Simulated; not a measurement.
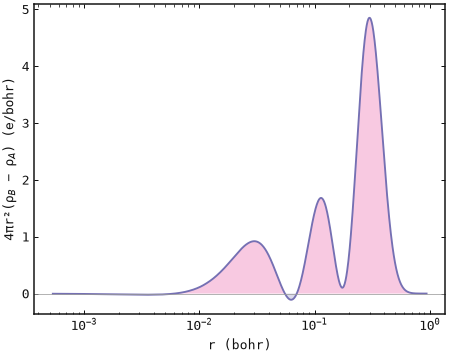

Two charge states of plutonium were computed: Pu⁶²⁺ in [Ar] 3d10 4s2 4p2 (4p1/2: 2); Pu⁶¹⁺ in [Ar] 3d10 4s2 4p3 (4p1/2: 2, 4p3/2: 1). Computed with the in-house radial solver: Dirac Kohn-Sham, BLYP, spin-unpolarised, spherical densities, point nucleus.

The plot shows the radial density of run B less that of run A; on the logarithmic r axis, areas aren't charges.

### Which run is A and which is B? Where does the charge move?

A is Pu⁶²⁺ in [Ar] 3d10 4s2 4p2 (4p1/2: 2); B is Pu⁶¹⁺ in [Ar] 3d10 4s2 4p3 (4p1/2: 2, 4p3/2: 1). B holds 1.0 electrons more than A where the difference is positive (most at r = 0.30 bohr) and hardly less anywhere, a net change of +1. The energy of B less that of A is −4074 eV.

Timing: of two timed runs behind this, the shorter needed 0.12 s of wall time and the longer 0.13 s, on one thread (processor not recorded).
